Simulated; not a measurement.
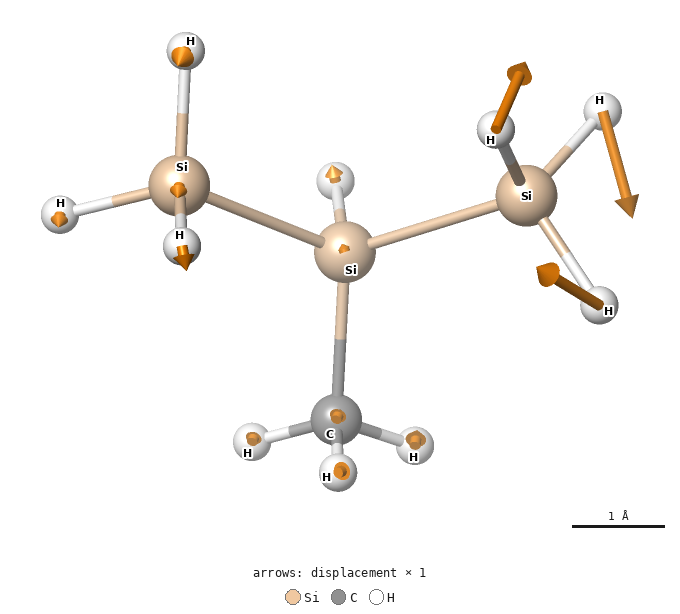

A relaxation of CH₁₀Si₃. The starting structure is drawn; orange arrows show the displacements, at their true length. The two geometries are superimposed by the best rigid fit.

A ball-and-stick model, seen at a tilt.

It is one of the separated products of a reaction.

Computed with an electronic-structure code, RKS PBE0-D4/def2-TZVP. Set-up: force threshold 0.005 eV/Å; at most 200 steps.

Q: Which element moves most?

A: Hydrogen: up to 1.22 Å, against 0.18 Å for silicon.

Q: What did the optimiser do to the structure, and how much energy did it gain?

A: An H atom moves most after the best rigid fit: 1.22 Å. Largest moves by element: H 1.22 Å, Si 0.18 Å, C 0.17 Å. Among the contacts that change: H–Si 1.504 → 1.493 Å, C–Si 1.875 → 1.883 Å, Si–Si 2.348 → 2.340 Å. Among the angles between lasting bonds that change: Si–Si–H 105.0° → 108.0°, Si–Si–C 113.2° → 111.1°. Among other motions, groups turn about Si–Si by about 55°. After 22 accepted moves (26 points after the start) the energy has fallen by 0.051 eV. Largest force component: 0.32 eV/Å at the start, 0.002 eV/Å at the end. The line search rejected the trial steps at points 4, 8, 9, 15 of the run, counted from 0.

Cost: the PBE0-D4/def2-TZVP relaxation behind this (14 atoms in its input) took 47 s (wall time) on one NVIDIA H100 GPU, with 4 threads of AMD EPYC 7R13. Launch command: `dft run in.yaml --threads 4 --pin off --events-out ev --progress --plain --max-ram 66560MiB --backend cuda --devices 0, --max-vram 37GiB`. The host and GPU were shared, and the program was a development build.
